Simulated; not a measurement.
# Zn2GeO3: what a guessed cell relaxes into, part 2 of 3

The task: take a trial cell of Zn2GeO3 to zero force and stress.

DFT PBE, scalar-relativistic, plane waves, PAW. Earlier steps stand in the parts before.

### 3 Rough relaxation on the coarse mesh

The input, input.yaml:

```yaml
crystal:
  lattice:
    - [4.65947647, 0.0, 0.0]
    - [-2.32973824, 4.035225, 0.0]
    - [0.0, 0.0, 3.9082115]
  atoms:
    - { symbol: Zn, position: [0.33333333, 0.66666667, 0.0] }
    - { symbol: Zn, position: [0.66666667, 0.33333333, 0.0] }
    - { symbol: Ge, position: [0.0, 0.0, 0.5] }
    - { symbol: O, position: [0.0, 0.0, 0.0] }
    - { symbol: O, position: [0.33333333, 0.66666667, 0.5] }
    - { symbol: O, position: [0.66666667, 0.33333333, 0.5] }
basis:
  ecutwfc: 420
kpoints:
  mp_grid: { grid: [6, 6, 4] }
hamiltonian:
  xc: pbe
scf:
  occupations: { method: gaussian, width: 0.1 }
  lower_state_search: "off"
output:
  forces: true
  stress: true
  eigenvalues: true
relax:
  adjacent_minimum: "off"
  f_tol: 0.04
  max_steps: 70
  cell: { stress_tol: 0.4 }
```

Started as:

```bash
$ dft run input.yaml --threads 1 --pin off --max-ram 2560MiB --backend cpu --events-out ev --progress --plain --runs-dir out
```

Standard output:

```text
Warning: RAYON_NUM_THREADS=1 ignored (pool sized by the plan → 1); use --threads N
Engine: dft, x86_64-unknown-linux-gnu
Pseudopotentials: kind: paw
Pseudopotential: Zn, paw, valence charge 12, recommended cutoff 420 eV (normal), Zn.paw
Pseudopotential: Ge, paw, valence charge 14, recommended cutoff 420 eV (normal), Ge.paw
Pseudopotential: O, paw, valence charge 6, recommended cutoff 420 eV (normal), O.paw
Functional definition: PBE
  parameter kappa = 0.804
  parameter beta = 0.06672455060314922
  exchange = pbe_x(kappa = kappa, mu = beta*pi^2/3)
  correlation = pbe_c(beta = beta)
Crystal: 6 atoms, lattice volume = 73.482 Å³
Basis set: ecut = 420 eV, 1435 PW (Γ), exchange–correlation on 64×64×54 points (8 copies of the dense FFT grid, shifted against one another)
Bands: 34, of which v1, the nominal top of the filled ones, is band 28 counted from 1 (27 counted from 0)
Symmetry: 24 space group operations
Space group: P6/mmm (ITA 191), of the structure as read, at distance tolerance 4.2e-5 Å
k-points: 21 of 144
Non-local potential: Zn, projectors of the file, l = 0: 2, l = 1: 2, l = 2: 3, l = 3: 1
Non-local potential: Ge, projectors of the file, l = 0: 2, l = 1: 2, l = 2: 3, l = 3: 1
Non-local potential: O, projectors of the file, l = 0: 2, l = 1: 2, l = 2: 1
PAW form: soft (Blöchl's): semilocal exchange-correlation on the pseudo side does not see the compensation charge
PAW one-centre angular grid: Zn, 590 points (default); XC on 64 Gauss nodes
PAW one-centre angular grid: Ge, 590 points (default); XC on 64 Gauss nodes
PAW one-centre angular grid: O, 110 points (default); XC on 64 Gauss nodes
Initial density: superposition of atomic densities (neutral atoms: chi_scale 0, normalization atom), corrected by the library's trained network
Initial wavefunctions: pseudopotential atomic-orbital guess
Functional: x = pbe(κ = 0.804, μ = 0.2195149727645171), c = pbe(β = 0.06672455060314922)
SCF iter   1: F=—  HF=-12631.122094 eV  |F-HF|=—  |Δ(HF+E_count)|=         —  Δρ=7.51e-3  dr2=2.76e-2  ethr=1.77e-3  ⟨swp⟩=5.3  Hψ=2975  notcnv=0
preconditioner: auto → Kerker (q_TF=auto, 2.608 Å⁻¹)  [metal: Δε(μ)=0.014 eV  Ē_g=14.096 eV  σ=0.100 eV  W_gap=0.08  n_scr=20 (ndim 8)  ℏωp=32.4 eV  f_vac=0.000  D(μ)=0.74/eV (n_scr^D=0)]
SCF iter   2: F=—  HF=-12631.117454 eV  |F-HF|=—  |Δ(HF+E_count)|=   4.64e-3  Δρ=3.63e-3  dr2=7.96e-3  ethr=4.93e-5  ⟨swp⟩=2.1  Hψ=1358  notcnv=0  defer=1
SCF iter   3: F=—  HF=-12631.116003 eV  |F-HF|=—  |Δ(HF+E_count)|=   1.45e-3  Δρ=1.55e-3  dr2=2.00e-3  ethr=1.42e-5  ⟨swp⟩=2.6  Hψ=1218  notcnv=0  defer=1
SCF iter   4: F=—  HF=-12631.115294 eV  |F-HF|=—  |Δ(HF+E_count)|=   7.08e-4  Δρ=5.01e-4  dr2=3.46e-4  ethr=3.57e-6  ⟨swp⟩=2.0  Hψ=1006  notcnv=0  defer=1
SCF iter   5: F=—  HF=-12631.115183 eV  |F-HF|=—  |Δ(HF+E_count)|=   1.11e-4  Δρ=1.49e-4  dr2=2.52e-5  ethr=6.17e-7  ⟨swp⟩=2.0  Hψ=1267  notcnv=0  defer=1
SCF iter   6: F=—  HF=-12631.115008 eV  |F-HF|=—  |Δ(HF+E_count)|=   1.74e-4  Δρ=1.08e-4  dr2=8.82e-6  ethr=4.49e-8  ⟨swp⟩=2.0  Hψ=1269  notcnv=0  defer=1
SCF iter   7: F=—  HF=-12631.115004 eV  |F-HF|=—  |Δ(HF+E_count)|=   4.41e-6  Δρ=3.46e-5  dr2=9.18e-7  ethr=1.57e-8  ⟨swp⟩=2.0  Hψ=1232  notcnv=0  defer=1
SCF iter   8: F=-12631.115004 eV  HF=-12631.115004 eV  |F-HF|=7.01e-8  |Δ(HF+E_count)|=   2.83e-7  Δρ=1.41e-5  dr2=9.57e-8  ethr=1.79e-10  ⟨swp⟩=6.3  Hψ=3403  notcnv=0
SCF 1 converged in 8 iterations: F = -12631.115004 eV  dr2 = 9.57e-8
relax step   1: F+E_penalty+E_count = -12631.11500429 eV  Δ(F+E_penalty+E_count) = +0.000e0 eV  max|allowed force component| = 9.406e-17 eV/Å  Δτ_max = 0.0000 Å  P = +0.369 GPa  Ω = 73.482 Å³  (8 SCF iters, dr2 threshold 1.00e-7 eV, accepted)
Crystal: 6 atoms, lattice volume = 76.636 Å³
Basis set: ecut = 420 eV, 1495 PW (Γ), exchange–correlation on 64×64×54 points (8 copies of the dense FFT grid, shifted against one another)
Initial density: handed on by an earlier stage of this run
Initial wavefunctions: those handed on with the density
iter 1 solved again at ethr=2.64e-5 eV; its pass at ethr=3.10e-3 eV (dr2=1.48e-2 eV) is discarded
SCF iter   1: F=—  HF=-12631.197031 eV  |F-HF|=—  |Δ(HF+E_count)|=         —  Δρ=4.23e-3  dr2=1.42e-2  ethr=2.64e-5  ⟨swp⟩=2.0  Hψ=3617  notcnv=0
preconditioner: auto → Resta (q_TF=auto, 2.589 Å⁻¹)  ε∞=6.2  [insulator: Δε(μ)=0.097 eV  Ē_g=13.935 eV  σ=0.100 eV  W_gap=0.50  n_scr=20 (ndim 8)  ℏωp=31.7 eV  f_vac=0.000  D(μ)=0.77/eV (n_scr^D=0)  ε∞_Penn≈6.2]
SCF iter   2: F=—  HF=-12631.194415 eV  |F-HF|=—  |Δ(HF+E_count)|=   2.62e-3  Δρ=1.68e-3  dr2=2.26e-3  ethr=2.54e-5  ⟨swp⟩=2.7  Hψ=1175  notcnv=0
preconditioner: auto → Kerker (q_TF=auto, 2.589 Å⁻¹)  [metal: Δε(μ)=0.085 eV  Ē_g=13.954 eV  σ=0.100 eV  W_gap=0.45  n_scr=20 (ndim 8)  ℏωp=31.7 eV  f_vac=0.000  D(μ)=0.76/eV (n_scr^D=0)]
SCF iter   3: F=—  HF=-12631.193987 eV  |F-HF|=—  |Δ(HF+E_count)|=   4.28e-4  Δρ=7.83e-4  dr2=4.53e-4  ethr=4.04e-6  ⟨swp⟩=2.0  Hψ=1068  notcnv=0
SCF iter   4: F=—  HF=-12631.193675 eV  |F-HF|=—  |Δ(HF+E_count)|=   3.13e-4  Δρ=3.99e-4  dr2=9.23e-5  ethr=8.10e-7  ⟨swp⟩=2.0  Hψ=1052  notcnv=0
SCF iter   5: F=—  HF=-12631.193673 eV  |F-HF|=—  |Δ(HF+E_count)|=   2.11e-6  Δρ=9.90e-5  dr2=5.54e-6  ethr=1.65e-7  ⟨swp⟩=2.0  Hψ=1298  notcnv=0
SCF iter   6: F=—  HF=-12631.193673 eV  |F-HF|=—  |Δ(HF+E_count)|=   1.79e-7  Δρ=4.42e-5  dr2=1.34e-6  ethr=9.89e-9  ⟨swp⟩=2.0  Hψ=1080  notcnv=0
SCF iter   7: F=-12631.193673 eV  HF=-12631.193673 eV  |F-HF|=2.06e-8  |Δ(HF+E_count)|=   8.19e-9  Δρ=1.33e-5  dr2=1.78e-7  ethr=1.07e-9  ⟨swp⟩=5.0  Hψ=3054  notcnv=0
SCF 2 converged in 7 iterations: F = -12631.193673 eV  dr2 = 1.78e-7
relax step   2: F+E_penalty+E_count = -12631.19367280 eV  Δ(F+E_penalty+E_count) = -7.867e-2 eV  max|allowed force component| = 9.714e-17 eV/Å  Δτ_max = 0.0000 Å  P = -1.865 GPa  Ω = 76.636 Å³  energy of the carried Pulay correction = -1.242e-2 eV  (7 SCF iters, dr2 threshold 6.00e-7 eV, accepted)
Crystal: 6 atoms, lattice volume = 79.793 Å³
Basis set: ecut = 420 eV, 1555 PW (Γ), exchange–correlation on 64×64×54 points (8 copies of the dense FFT grid, shifted against one another)
iter 1 solved again at ethr=3.97e-4 eV; its pass at ethr=3.10e-3 eV (dr2=2.22e-1 eV) is discarded
SCF iter   1: F=—  HF=-12631.307359 eV  |F-HF|=—  |Δ(HF+E_count)|=         —  Δρ=1.76e-2  dr2=2.23e-1  ethr=3.97e-4  ⟨swp⟩=1.3  Hψ=4333  notcnv=0
preconditioner: auto → Kerker (q_TF=auto, 2.572 Å⁻¹)  [metal: Δε(μ)=0.064 eV  Ē_g=14.063 eV  σ=0.100 eV  W_gap=0.34  n_scr=26 (ndim 8)  ℏωp=31.1 eV  f_vac=0.000  D(μ)=0.55/eV (n_scr^D=0)]
SCF iter   2: F=—  HF=-12631.266241 eV  |F-HF|=—  |Δ(HF+E_count)|=   4.11e-2  Δρ=6.59e-3  dr2=3.85e-2  ethr=3.97e-4  ⟨swp⟩=2.6  Hψ=1171  notcnv=0
preconditioner: auto → Resta (q_TF=auto, 2.572 Å⁻¹)  ε∞=5.9  [insulator: Δε(μ)=0.145 eV  Ē_g=14.077 eV  σ=0.100 eV  W_gap=0.52  n_scr=26 (ndim 8)  ℏωp=31.1 eV  f_vac=0.000  D(μ)=0.60/eV (n_scr^D=0)  ε∞_Penn≈5.9]
SCF iter   3: F=—  HF=-12631.258597 eV  |F-HF|=—  |Δ(HF+E_count)|=   7.64e-3  Δρ=2.54e-3  dr2=3.55e-3  ethr=6.87e-5  ⟨swp⟩=2.3  Hψ=1290  notcnv=0
SCF iter   4: F=—  HF=-12631.257385 eV  |F-HF|=—  |Δ(HF+E_count)|=   1.21e-3  Δρ=8.69e-4  dr2=6.03e-4  ethr=6.33e-6  ⟨swp⟩=2.5  Hψ=1380  notcnv=0
SCF iter   5: F=—  HF=-12631.257267 eV  |F-HF|=—  |Δ(HF+E_count)|=   1.17e-4  Δρ=2.36e-4  dr2=6.91e-5  ethr=1.08e-6  ⟨swp⟩=3.0  Hψ=1390  notcnv=0
SCF iter   6: F=—  HF=-12631.257279 eV  |F-HF|=—  |Δ(HF+E_count)|=   1.14e-5  Δρ=6.61e-5  dr2=3.86e-6  ethr=1.23e-7  ⟨swp⟩=2.7  Hψ=1342  notcnv=0
SCF iter   7: F=—  HF=-12631.257279 eV  |F-HF|=—  |Δ(HF+E_count)|=   7.25e-8  Δρ=2.72e-5  dr2=5.11e-7  ethr=1.07e-9  ⟨swp⟩=9.5  Hψ=4025  notcnv=0
SCF iter   8: F=-12631.257278 eV  HF=-12631.257278 eV  |F-HF|=7.47e-8  |Δ(HF+E_count)|=   2.75e-7  Δρ=9.80e-6  dr2=5.86e-8  ethr=9.13e-10  ⟨swp⟩=5.8  Hψ=3237  notcnv=0
SCF 3 converged in 8 iterations: F = -12631.257278 eV  dr2 = 5.86e-8
relax step   3: F+E_penalty+E_count = -12631.25727827 eV  Δ(F+E_penalty+E_count) = -6.361e-2 eV  max|allowed force component| = 2.197e-17 eV/Å  Δτ_max = 0.0000 Å  P = +4.178 GPa  Ω = 79.793 Å³  energy of the carried Pulay correction = -2.653e-2 eV  (8 SCF iters, dr2 threshold 6.00e-7 eV, accepted)
[... from here on, the SCF cycles and remarks between the steps are left out ...]
relax step   4: F+E_penalty+E_count = -12631.29412761 eV  Δ(F+E_penalty+E_count) = -3.685e-2 eV  max|allowed force component| = 7.556e-17 eV/Å  Δτ_max = 0.0000 Å  P = -0.276 GPa  Ω = 80.348 Å³  energy of the carried Pulay correction = -2.752e-2 eV  (7 SCF iters, dr2 threshold 6.00e-7 eV, accepted)
relax step   5: F+E_penalty+E_count = -12631.29368777 eV  Δ(F+E_penalty+E_count) = +4.398e-4 eV  max|allowed force component| = 1.010e-16 eV/Å  Δτ_max = 0.0000 Å  P = -0.048 GPa  Ω = 80.994 Å³  energy of the carried Pulay correction = -3.005e-2 eV  (6 SCF iters, dr2 threshold 6.00e-7 eV, accepted)
relax step   6: F+E_penalty+E_count = -12631.36454073 eV  Δ(F+E_penalty+E_count) = -7.085e-2 eV  max|allowed force component| = 1.284e-16 eV/Å  Δτ_max = 0.0000 Å  P = +1.059 GPa  Ω = 80.994 Å³  stress off target by 1.53e0 GPa  SCF on the basis re-selected at this cell (its energy is not comparable with the rows above)  (7 SCF iters)
relax step   7: F+E_penalty+E_count = -12631.37490334 eV  Δ(F+E_penalty+E_count) = -1.036e-2 eV  max|allowed force component| = 3.200e-17 eV/Å  Δτ_max = 0.0000 Å  P = +0.397 GPa  Ω = 83.487 Å³  energy of the carried Pulay correction = -8.319e-3 eV  (7 SCF iters, dr2 threshold 6.00e-7 eV, accepted)
relax step   8: F+E_penalty+E_count = -12631.37242450 eV  Δ(F+E_penalty+E_count) = +2.479e-3 eV  max|allowed force component| = 9.252e-18 eV/Å  Δτ_max = 0.0000 Å  P = -0.067 GPa  Ω = 85.291 Å³  energy of the carried Pulay correction = -1.418e-2 eV  (6 SCF iters, dr2 threshold 6.00e-7 eV, accepted)
relax step   9: F+E_penalty+E_count = -12631.39329412 eV  Δ(F+E_penalty+E_count) = -2.087e-2 eV  max|allowed force component| = 9.830e-18 eV/Å  Δτ_max = 0.0000 Å  P = +0.286 GPa  Ω = 85.291 Å³  stress off target by 4.14e-1 GPa  SCF on the basis re-selected at this cell (its energy is not comparable with the rows above)  (6 SCF iters)
relax step  10: F+E_penalty+E_count = -12631.39159140 eV  Δ(F+E_penalty+E_count) = +1.703e-3 eV  max|allowed force component| = 8.674e-18 eV/Å  Δτ_max = 0.0000 Å  P = +0.137 GPa  Ω = 86.477 Å³  energy of the carried Pulay correction = -3.920e-3 eV  (6 SCF iters, dr2 threshold 4.29e-7 eV, accepted)
iter 1 solved again at ethr=3.75e-8 eV; its pass at ethr=3.10e-3 eV (dr2=2.10e-5 eV) is discarded
SCF iter   1: F=—  HF=-12631.394140 eV  |F-HF|=—  |Δ(HF+E_count)|=         —  Δρ=4.47e-4  dr2=6.30e-6  ethr=3.75e-8  ⟨swp⟩=2.5  Hψ=4547  notcnv=0
preconditioner: auto → Resta (q_TF=auto, 2.538 Å⁻¹)  ε∞=5.7  [insulator: Δε(μ)=0.159 eV  Ē_g=13.792 eV  σ=0.100 eV  W_gap=0.54  n_scr=26 (ndim 8)  ℏωp=29.9 eV  f_vac=0.000  D(μ)=0.54/eV (n_scr^D=0)  ε∞_Penn≈5.7]
SCF iter   2: F=—  HF=-12631.395277 eV  |F-HF|=—  |Δ(HF+E_count)|=   1.14e-3  Δρ=2.24e-4  dr2=1.40e-6  ethr=1.13e-8  ⟨swp⟩=2.0  Hψ=1182  notcnv=0
SCF iter   3: F=—  HF=-12631.395734 eV  |F-HF|=—  |Δ(HF+E_count)|=   4.57e-4  Δρ=4.47e-5  dr2=7.52e-8  ethr=2.51e-9  ⟨swp⟩=2.0  Hψ=1098  notcnv=0
SCF iter   4: F=—  HF=-12631.395752 eV  |F-HF|=—  |Δ(HF+E_count)|=   1.82e-5  Δρ=2.57e-6  dr2=2.92e-9  ethr=1.34e-10  ⟨swp⟩=2.0  Hψ=1303  notcnv=0
iter 5 did not close the SCF: its close was put off for the readings that it lacked (scf_convergence_deferred on its scf_iter line)
SCF iter   5: F=-12631.395752 eV  HF=-12631.395752 eV  |F-HF|=3.53e-9  |Δ(HF+E_count)|=   5.83e-9  Δρ=1.30e-6  dr2=1.02e-9  ethr=5.22e-12  ⟨swp⟩=2.0  Hψ=1262  notcnv=0
SCF iter   6: F=-12631.395752 eV  HF=-12631.395752 eV  |F-HF|=1.06e-10  |Δ(HF+E_count)|=   3.80e-9  Δρ=4.70e-7  dr2=1.89e-10  ethr=1.83e-12  ⟨swp⟩=2.2  Hψ=2357  notcnv=0
SCF 11 converged in 6 iterations: F = -12631.395752 eV  dr2 = 1.89e-10
relax step  11: F+E_penalty+E_count = -12631.39575224 eV  Δ(F+E_penalty+E_count) = -4.161e-3 eV  max|allowed force component| = 1.407e-17 eV/Å  Δτ_max = 0.0000 Å  P = +0.167 GPa  Ω = 86.477 Å³  stress off target by 1.89e-1 GPa  SCF on the basis re-selected at this cell (its energy is not comparable with the rows above)  (6 SCF iters)
basis re-selected at this cell: Δ(F+E_penalty+E_count) = -4.161e-3 eV, ΔP = +0.031 GPa vs the last step (what re-selecting the basis moved, of the pressure what is left beyond the Pulay correction that the steps carried, after the strain that the cell walked since its last selection, with what the two solves' SCF thresholds leave and, on support functions, any second-order correction that the steps lacked; it is no measure of the basis error at this ecutwfc). This SCF's stress stands 1.89e-1 GPa from its target on what of the cell is left free (relax.cell.stress_tol is 4.00e-1 GPa) and its largest allowed force component is 1.41e-17 eV/Å (relax.f_tol is 4.00e-2 eV/Å): within both
SCF converged after 6 iterations
Free energy (F): -12631.395752 eV
Harris-Foulkes:  -12631.395752 eV  (|F-HF|=1.06e-10)
Internal energy: -12631.393054 eV  (E = F + TS)
E sigma→0 (E₀):  -12631.394403 eV
Entropy (-TS):   -0.002699 eV (-0.450 meV/atom)
Fermi energy:    7.911443 eV
--- Per-component energies (eV) ---
  E_band       = -181.262704
  E_kinetic    = 888.145351
  E_local      = -6862.995127  (includes V_loc(G=0)·N_el)
  E_nonlocal   = 1788.111728
  E_hartree    = 2826.405091
  E_xc         = -566.881918
  E_vxc        = -444.707044  (∫ρ·V_xc dr)
  E_paw        = -6143.507794  (= ΣΔE_a)
  E_vpaw       = -1202.634297  (= ΣTr[D̂ρ^β])
  E_aug_tail   = 0.006475  (compensation charges beyond the density's cutoff)
  E_ewald      = -4560.676858
  E_smearing   = -0.002699  (= −TS)
  E_closure    = -0.000000  (closes the sum)
  Σ components = -12631.395752   (vs F -12631.395752, Δ=0.00e0)
--- Forces (eV/Å), atoms counted from 1 ---
  atom   1  Zn     0.00000000    -0.00000000     0.00000000
  atom   2  Zn     0.00000000     0.00000000     0.00000000
  atom   3  Ge     0.00000000     0.00000000     0.00000000
  atom   4  O      0.00000000     0.00000000     0.00000000
  atom   5  O     -0.00000000     0.00000000     0.00000000
  atom   6  O      0.00000000     0.00000000     0.00000000
  max |Σ_I F_I| component: 2.31e-18 eV/Å
--- Stress (GPa, compression-positive) ---
        0.188803      -0.000000       0.000000
       -0.000000       0.188803       0.000000
        0.000000       0.000000       0.124781
  P = ⅓ Tr σ = 0.1675 GPa (1.675 kbar)
--- Band table (eV; the first three rows and the last of 21) ---
  k-point 0: bands = ["-18.2168", "-18.0326", "-18.0326", "-17.9376", "-17.9376", "-12.0881", "-11.0113", "-10.6292", "-0.1157", "0.0195", "0.0195", "0.0538", "0.0538", "0.2261", "0.2261", "0.2261", "0.3525", "0.3525", "0.9636", "2.3714", "2.3807", "2.3807", "2.4367", "2.9356", "3.4727", "3.4727", "5.1985", "5.1985", "6.1424", "10.7697", "10.7697", "11.5081", "11.5081", "11.5260"]
  k-point 1: bands = ["-18.1287", "-18.0325", "-18.0325", "-17.9428", "-17.9428", "-12.0885", "-10.8724", "-10.4330", "-1.9770", "-0.4852", "-0.3715", "-0.0157", "-0.0157", "0.0449", "0.0449", "0.0770", "0.0770", "0.2102", "0.2102", "1.3503", "2.7912", "2.7912", "3.5200", "4.0861", "4.0861", "5.2893", "5.2893", "5.3683", "8.5787", "9.9947", "9.9947", "10.7012", "10.7012", "13.1664"]
  k-point 2: bands = ["-18.0371", "-18.0323", "-18.0323", "-17.9480", "-17.9480", "-12.1047", "-10.7055", "-10.2171", "-2.9084", "-1.4907", "-1.3335", "-0.1879", "-0.1879", "0.0584", "0.0584", "0.0701", "0.0701", "0.0952", "0.0952", "1.2134", "3.3362", "3.3362", "3.7746", "4.7745", "4.7745", "5.2122", "5.2122", "7.9218", "9.2964", "9.2964", "9.7963", "9.7963", "10.4105", "14.4376"]
  k-point 20: bands = ["-18.0368", "-18.0324", "-18.0324", "-17.9480", "-17.9480", "-12.0956", "-10.4554", "-10.4554", "-3.1292", "-1.4104", "-1.4104", "-0.1251", "-0.0707", "-0.0707", "-0.0582", "0.0852", "0.0852", "0.1332", "0.3331", "1.6772", "1.6772", "4.0205", "4.0205", "4.5738", "4.8209", "4.8209", "6.0148", "8.5641", "8.5672", "9.1358", "9.1358", "10.8123", "10.8123", "15.0278"]
--- Relaxed structure (8 steps of the walk, 8 accepted, 3 SCFs on fresh bases) ---
  F+E_penalty+E_count = -12631.39575224 eV   max|allowed force component| = 1.407e-17 eV/Å   (the final SCF, on the basis selected at the relaxed cell)
  cell:  # Å, volume = 86.4771 Å³
    - [5.1782165634785935, 3.2081338755312945e-9, 0.0]
    - [-2.589108284517622, 4.484467088665751, 0.0]
    - [0.0, 0.0, 3.7240051264754936]
  atoms:
    - { symbol: Zn, position: [0.33333333333333326, 0.6666666666666665, 0.0] }
    - { symbol: Zn, position: [0.6666666666666666, 0.33333333333333326, 0.0] }
    - { symbol: Ge, position: [2.4333470149196177e-34, 9.744455311374867e-35, 0.4999999999999999] }
    - { symbol: O, position: [4.568636922546632e-34, 3.7983489106041044e-34, 0.0] }
    - { symbol: O, position: [0.33333333333333326, 0.6666666666666665, 0.4999999999999999] }
    - { symbol: O, position: [0.6666666666666666, 0.33333333333333326, 0.4999999999999999] }
```

Wall time 30 s (1 thread of Intel Xeon Platinum 8488C (Sapphire Rapids), shared host); peak memory 0.47 GiB.

Relaxation path:

| step | energy from step 1 (eV/cell) | largest force component (eV/Å) | pressure (GPa) | volume (Å³) |
| --- | --- | --- | --- | --- |
| 1 | 0.0000 | 0.0000 | 0.37 | 73.48 |
| 2 | -0.0787 | 0.0000 | -1.86 | 76.64 |
| 3 | -0.1423 | 0.0000 | 4.18 | 79.79 |
| 4 | -0.1791 | 0.0000 | -0.28 | 80.35 |
| 5 | -0.1787 | 0.0000 | -0.05 | 80.99 |
| 6 | -0.2495 | 0.0000 | 1.06 | 80.99 |
| 7 | -0.2599 | 0.0000 | 0.40 | 83.49 |
| 8 | -0.2574 | 0.0000 | -0.07 | 85.29 |
| 9 | -0.2783 | 0.0000 | 0.29 | 85.29 |
| 10 | -0.2766 | 0.0000 | 0.14 | 86.48 |
| 11 | -0.2807 | 0.0000 | 0.17 | 86.48 |

Step 1 is the start. Steps 6, 9, 11 each repeat the geometry before them on a plane-wave basis chosen anew, so the energy can jump there without any move. The walk judges its steps with a correction for the finite basis (Pulay term) that this column leaves out, so accepted steps can climb here and lower ones be refused.

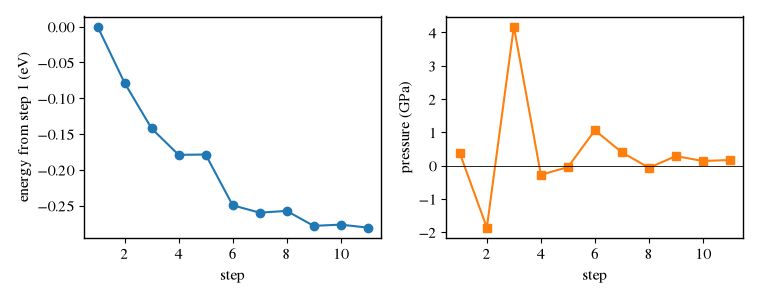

Energy and pressure along the relaxation.

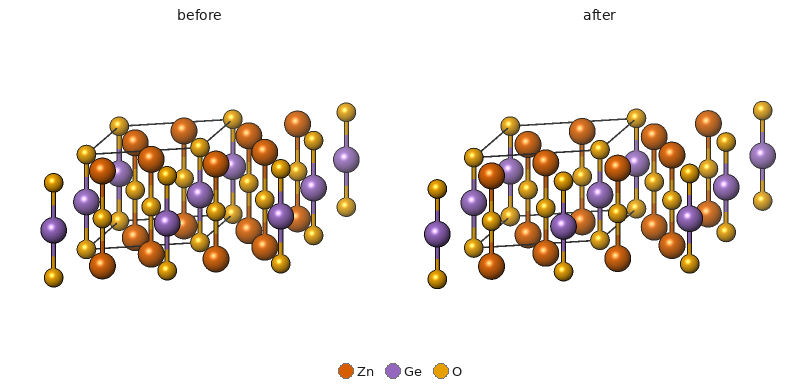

Before and after, at one scale.

|  | before | after | change |
| --- | --- | --- | --- |
| a (Å) | 4.659 | 5.178 | +11.1 % |
| b (Å) | 4.659 | 5.178 | +11.1 % |
| c (Å) | 3.908 | 3.724 | -4.7 % |
| volume (Å³/atom) | 12.25 | 14.41 | +17.7 % |
| shortest distance (Å) | 1.954 | 1.862 | -4.7 % |
| space group (0.01 Å) | P6/mmm | P6/mmm | same |

The run keeps the 24 symmetry operations of the start, so it could not have lowered the symmetry.

(Part 2 of 3 ends here.)
